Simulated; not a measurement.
```
Zn O
1.0
     3.00397    0.00000    0.00000
    -1.50199    2.60152    0.00000
     0.00000    0.00000   11.52127
Zn O
5 2
Direct
  0.33333 0.66667 0.49102
  0.00000 0.00000 0.24397
  0.66667 0.33333 0.00186
  0.66667 0.33333 0.66838
  0.33333 0.66667 0.83848
  0.00000 0.00000 0.40887
  0.66667 0.33333 0.16742
```

Space group P3m1; a generated structure, not necessarily the stable one; changed on purpose from its base cell (volume × 0.91, shape and atoms relaxed); computed pressure about 8 GPa in this cell.

Theory: DFT PBE, scalar-relativistic, plane waves, PAW.

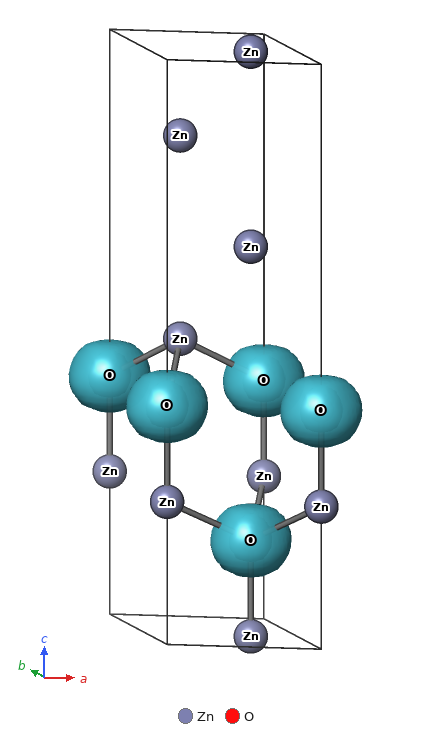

Zn5O2. Isosurface of the ELF at 0.75 (cyan), seen slightly off an axis. Only the valence region is drawn (cores and ρ < 0.01 e/Å³ removed). Sticks mark near contacts.

Core electrons are frozen (PAW), and the valence fields are smoothed inside the atomic spheres.

> Where are the electrons localised?

At this value the surface marks out two regions wrapped around O (the valence shell of each), counted in one cell of 7 atoms. Any copies at cell faces, edges or corners count once.

Values along some short contacts:
Zn–O (1.90 Å): the ELF peaks at about 0.85 in the valence shell of O, 0.6 Å from its nucleus, and is about 0.30 at the midpoint: no localised pair shows between them. Zn–O (1.95 Å): the ELF peaks at about 0.85 in the valence shell of O, 0.6 Å from its nucleus, and is about 0.25 at the midpoint: no shared electron pair shows on this line.

Time and hardware: the PBE fixed-volume relaxation behind this (7 atoms in its input) took 3.2 min (wall time) on one thread of Intel Xeon Platinum 8259CL (Skylake/Cascade Lake), with a peak memory of 0.55 GiB. Command: `dft run input.yaml --threads 1 --pin off --max-ram 2560MiB --backend cpu --events-out ev --progress --plain --runs-dir out`. The host was shared with other jobs. The program was a development build.
